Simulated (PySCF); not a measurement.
## Electronic structure of C2H8FNSi (SMILES C[Si](C)(N)F) in real space

The calculation's input:

```
{"job": {"kind": "nmr", "xc": "PBE0", "basis": "pcSseg-1"}, "charge": 0, "multiplicity": 1}
C     -1.338829     0.916308    -0.617881
Si    -0.060533    -0.031046     0.422703
C      1.714702     0.292130    -0.146029
N     -0.294720    -1.725095     0.616575
F     -0.240993     0.514365     1.940607
H     -1.329318     0.600397    -1.656839
H     -2.344327     0.759630    -0.236547
H     -1.149890     1.985504    -0.601203
H      2.425902    -0.189871     0.516923
H      1.890426    -0.082398    -1.149265
H      1.935327     1.355117    -0.149981
H     -0.163600    -2.349878    -0.159713
H     -1.048535    -2.044678     1.202923
```

Command:

```sh
OMP_NUM_THREADS=1 python probes_run.py task.json out
```

Geometry: GFN2-xTB.

Method: PySCF 2.14.0, PBE0/pcSseg-1, SCF density, gas phase, non-relativistic.

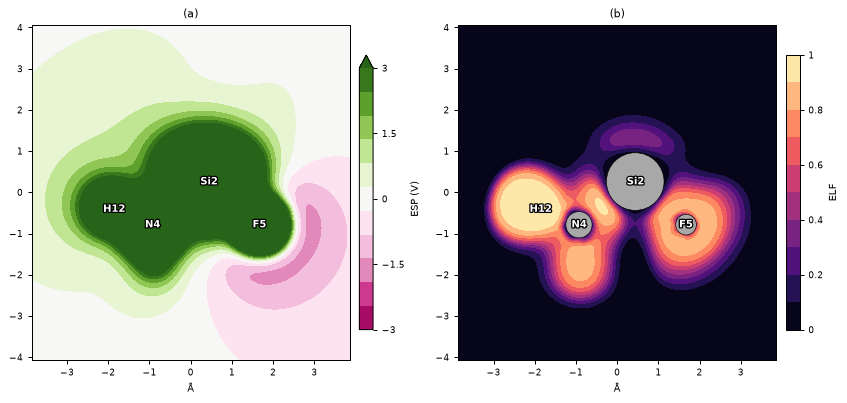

Figure 1. (a) electrostatic potential; (b) ELF on the plane of atoms Si2, N4 and H12. Grey discs cover the atomic cores in the ELF map.

Q: What do the fields say about this system?

A: The section cuts through Si, N, F and H sites. Si–F (1.62 Å): the ELF peaks at about 0.85 in the valence shell of F, 0.6 Å from its nucleus, and is about 0.50 at the midpoint. Si–N (1.72 Å): the ELF peaks at about 0.90 between the atoms, as expected for a polar covalent bond. N–H (1.01 Å): the ELF climbs to about 1 towards the hydrogen, as it does in any bond to H; a covalent bond by its length. The ELF also peaks beside F5, away from the bonds: lone-pair regions. In this plane, outside the dense part of the molecule, the potential is most negative (−1.5 V) near F5.

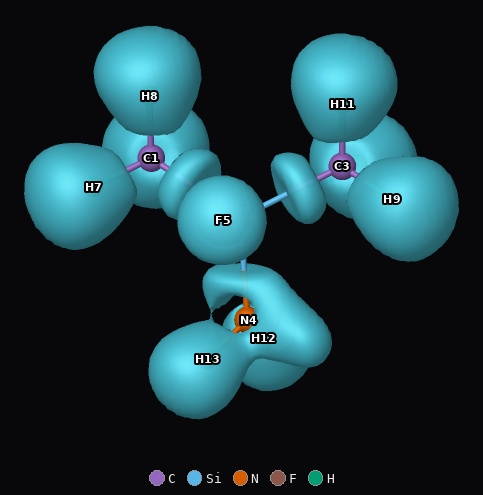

Figure 2. Isosurface of the ELF at 0.8 (cyan), seen across its widest extent. Core shells and regions of very low density are left out.

Q: What do the ELF domains correspond to?

A: The ELF exceeds this value in two regions between bonded C–Si atoms (shared pairs), six regions around hydrogen nuclei, one region wrapped around F (its lone pairs, merged into a ring or cap) and one joined region spread over several atoms (H, N), in which their bonds and any lone pairs are merged.

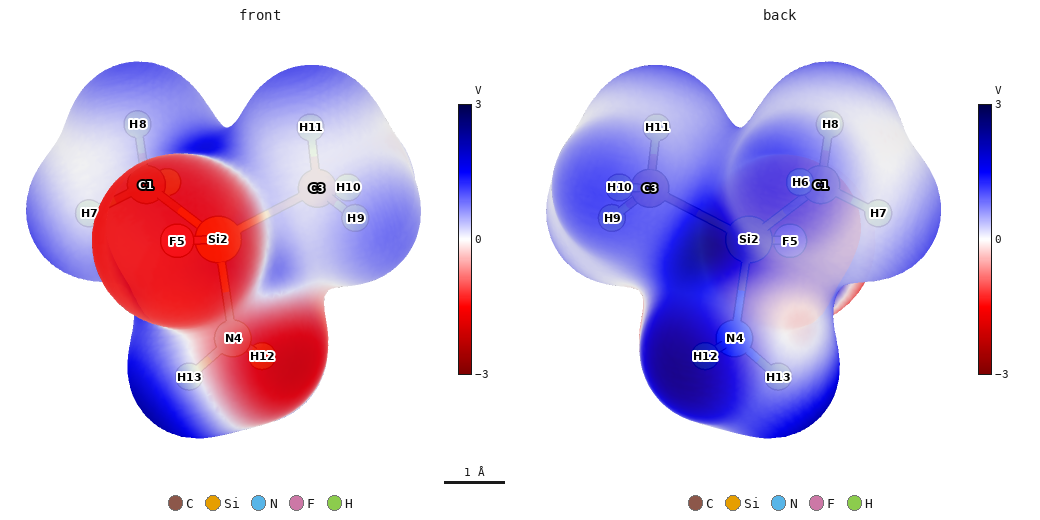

Figure 3. The molecular electrostatic potential painted on the density surface at 0.004 e/bohr³, seen from the front and from behind; the colour scale runs from red (negative) to blue (positive).

Q: Where is the surface potential most negative and most positive?

A: The most negative region (about −1.7 V) lies over N4, the most positive (about +2.3 V) over Si2 and H12. N4 is a likely acceptor of a hydrogen bond.

Q: What dipole moment does the calculation give?

A: Its dipole moment is 2.53 D.

Time and hardware: the PBE0/pcSseg-1 NMR shielding run behind this (13 atoms in its input) took 53 s of wall time on one thread of AMD EPYC, with a peak memory of 0.62 GiB. The host was shared with other jobs, which can slow a run.
